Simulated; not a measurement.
# How settings change the result for Janus WSSe, 2 layers (53 atoms), part 3 of 3

Aim: see how far forces, energy and gap of Janus WSSe, 2 layers (53 atoms) move when the settings change, and what each change costs. A setting counts as converged where the r.m.s. difference of forces stays under 1 % of the r.m.s. force.

Kohn-Sham DFT, PBE+D4, PAW (set soft_2, large core), plane waves.

The cell: 18 W, 17 S and 18 Se. Beside vacuum, support functions can miss their usual error bounds without a warning. Spin–orbit coupling is left out.

So far, gap on the k-mesh (eV): step 8 (what the reference run shows) 1.07.

## 9. Distances and neighbours

These statistics describe the geometry on which the runs were made.

Normalised to the volume that the atoms fill. Pair distribution functions g(r), in bins of 0.2 Å:

```csv
r (Å),total,Se-Se,Se-W,Se-S,W-W,W-S,S-S
2.20,0.05,0.00,0.00,0.00,0.00,0.23,0.00
2.40,3.80,0.00,6.60,0.00,0.00,10.50,0.00
2.60,0.72,0.00,3.15,0.00,0.00,0.00,0.00
2.80,0.00,0.00,0.00,0.00,0.00,0.00,0.00
3.00,0.08,0.71,0.00,0.00,0.00,0.00,0.00
3.20,4.60,11.41,0.00,2.96,12.11,0.00,12.07
3.40,0.00,0.00,0.00,0.00,0.00,0.00,0.00
3.60,0.00,0.00,0.00,0.00,0.00,0.00,0.00
3.80,0.09,0.00,0.00,0.00,0.00,0.39,0.00
4.00,1.61,0.00,3.73,0.00,0.00,3.47,0.00
4.20,0.00,0.00,0.00,0.00,0.00,0.00,0.00
4.40,0.86,0.00,0.00,3.96,0.00,0.00,0.00
4.60,1.11,0.00,0.00,5.10,0.00,0.00,0.00
4.80,0.00,0.00,0.00,0.00,0.00,0.00,0.00
5.00,1.60,0.00,2.75,0.00,0.00,4.45,0.00
5.20,1.02,0.00,3.05,0.00,0.00,1.44,0.00
5.40,1.17,3.45,0.00,0.00,3.45,0.00,3.61
5.60,0.18,0.58,0.00,0.00,0.58,0.00,0.41
5.80,0.01,0.00,0.06,0.00,0.00,0.00,0.00
6.00,0.26,0.00,0.79,0.00,0.00,0.35,0.00
6.20,0.52,1.20,0.00,0.21,1.14,0.51,0.95
6.40,1.76,2.32,0.00,4.37,2.38,0.00,2.55
6.60,0.07,0.00,0.07,0.00,0.00,0.24,0.00
6.80,1.67,0.00,3.87,0.00,0.00,3.54,0.00
7.00,0.62,0.00,0.00,2.63,0.00,0.22,0.00
7.20,1.01,2.35,0.00,1.04,2.37,0.00,2.34
7.40,0.39,0.00,0.70,0.00,0.00,1.06,0.00
7.60,0.09,0.00,0.37,0.00,0.00,0.02,0.00
```

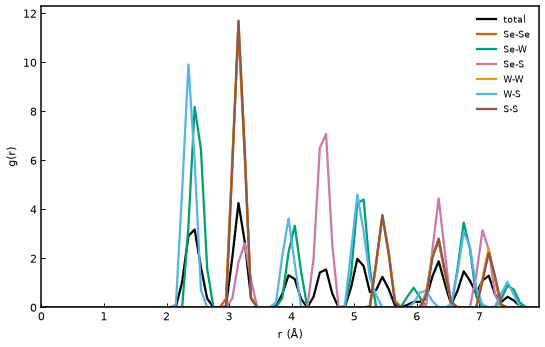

Pair distribution functions, lightly smoothed.

Bonds by pair of elements; cutoffs follow the first minimum of g(r), held within bounds set by covalent radii, and pairs that aren't listed don't count as bonded:

| pair A-B | cutoff (Å) | bonds | mean length (Å) | spread (Å) | shortest (Å) | B about A | A about B |
| --- | --- | --- | --- | --- | --- | --- | --- |
| Se-W | 3.3 | 54 | 2.50 | 0.025 | 2.44 | 3 | 3 |
| W-S | 3.12 | 51 | 2.38 | 0.024 | 2.30 | 2.83 | 3 |

How many atoms have how many bonded neighbours:

| element | mean | 3 | 5 | 6 |
| --- | --- | --- | --- | --- |
| S | 3 | 17 | 0 | 0 |
| Se | 3 | 18 | 0 | 0 |
| W | 5.83 | 0 | 3 | 15 |

For some of the pairs, g(r) has its first main peak near 3.15 Å (Se-Se), 2.49 Å (Se-W), 3.16 Å (W-W), 2.37 Å (W-S) and 3.15 Å (S-S). With the cutoffs above, all S atoms have 3, all Se atoms have 3 and 83 % of W atoms have 6 bonded neighbours.

Local excerpt of 12 atoms (numbers count through the whole input) about W42, which has 5 bonded neighbours where the commonest count for W is 6; x, y, z are measured from there.

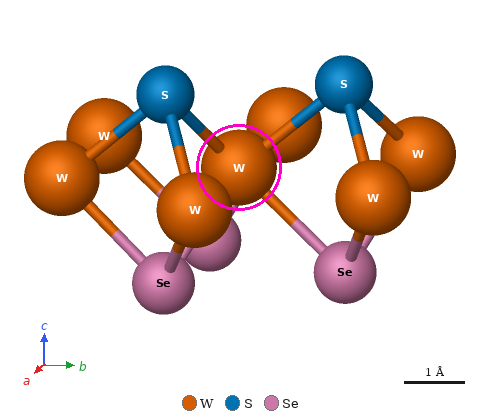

The atoms of the table, within 3.2 Å (arrows a, b, c point along x, y, z); some may hide others; the central atom is ringed.

| atom | x | y | z | distance (Å) | bonds | Löwdin charge (e) | Fx | Fy | Fz (eV/Å) |
| --- | --- | --- | --- | --- | --- | --- | --- | --- | --- |
| W42 | 0.00 | 0.00 | 0.00 | 0.00 | 5 | 0.42 | -0.87 | -0.31 | -0.14 |
| S37 | -0.03 | 1.82 | 1.55 | 2.39 | 3 | -0.12 | -0.01 | -0.35 | 0.29 |
| S43 | 1.57 | -0.89 | 1.59 | 2.40 | 3 | -0.11 | -0.41 | 0.03 | 0.12 |
| Se44 | 1.59 | -0.92 | -1.70 | 2.50 | 3 | -0.07 | -0.36 | 0.33 | -0.54 |
| Se38 | 0.02 | 1.86 | -1.71 | 2.53 | 3 | -0.09 | -0.28 | -0.53 | 0.06 |
| Se35 | -1.63 | -0.92 | -1.70 | 2.53 | 3 | -0.10 | 0.93 | -0.10 | -0.04 |
| W39 | 1.59 | -2.69 | 0.03 | 3.13 | 6 | 0.42 | -1.00 | -0.44 | 0.03 |
| W34 | -3.13 | 0.00 | 0.01 | 3.13 | 5 | 0.40 | 0.02 | -0.38 | 0.46 |
| W51 | 3.15 | 0.01 | 0.00 | 3.15 | 6 | 0.40 | -0.01 | -0.33 | 0.68 |
| W36 | -1.62 | 2.72 | 0.01 | 3.17 | 6 | 0.42 | 1.40 | 0.13 | 0.00 |
| W45 | 1.60 | 2.75 | 0.01 | 3.18 | 6 | 0.41 | -0.65 | -0.07 | 0.53 |
| W31 | -1.59 | -2.75 | 0.01 | 3.18 | 5 | 0.41 | 0.09 | 1.47 | -0.10 |

The column of bonds counts only the pairs Se-W within 3.30 Å, W-S within 3.12 Å; other neighbours, such as metal atoms beside each other in a compound, aren't counted, and periodic images can show an atom twice.

## 10. Outcome

* free energy per atom: -4692.8676 eV/atom
* r.m.s. force component: 0.5328 eV/Å
* gap (highest filled to lowest empty level): 1.069 eV
* wall time of the 5 DFT runs: 4.9 min

In words: No finished run tests a higher cutoff or a denser k-mesh on its own, so convergence there is open. Of the numerical variants, support functions high (0.13 %) and cutoff 350 eV (0.30 %) stay within 1 % of the reference. Among the changes of functional, dispersion, potentials or spin set against this reference, functional RPBE+D4 moves the forces most, by 27 meV/Å r.m.s. (5.1 %). At 53 atoms the run with support functions high takes roughly 5.0 times the time of plane waves (whose run also made extra analyses, so the like-for-like ratio is larger), in 24 SCF cycles against 15. Differences between support functions and plane waves include what basis error the plane-wave run still has.

The highest filled and lowest empty levels differ by 1.07 eV on the run's k-points; the mesh holds the band edges only if they fold onto it, so the gap at this level can be narrower or closed. With the cutoffs above, all S atoms have 3, all Se atoms have 3 and 83 % of W atoms have 6 bonded neighbours.

Caveats: The geometry was built by rule, was displaced at random and isn't relaxed at this level: its force components are 0.53 eV/Å r.m.s. The slab bears a dipole and has periodic images along its normal, so a spurious field crosses the vacuum.

Measured cost of this study's runs, whether or not they are used above (W18Se18S17, 53 atoms, k-mesh 2×2×1), all on 8 threads of Intel Xeon Platinum 8488C (Sapphire Rapids), shared host:

| run | level | cutoff | runs | wall time |
| --- | --- | --- | --- | --- |
| SCF and DOS | PBE+D4 | 420 eV | 2 | 33 to 36 s each |
| SCF and DOS | PBE+D4 | 350 eV | 1 | 26 s |
| SCF | PBE+D4, high-accuracy support functions | 420 eV | 1 | 2.8 min |
| SCF and DOS | RPBE+D4 | 420 eV | 1 | 30 s |

[Logs are printed without paths, hosts, clocks, repeated set-up lines and the standing remarks that a program may print on its own settings, such as how far it seeks lower states.]

[Hosts, paths, dates, database ids (printed as entryN), source tags and the programs' standing remarks are cut or masked in the printed files.]
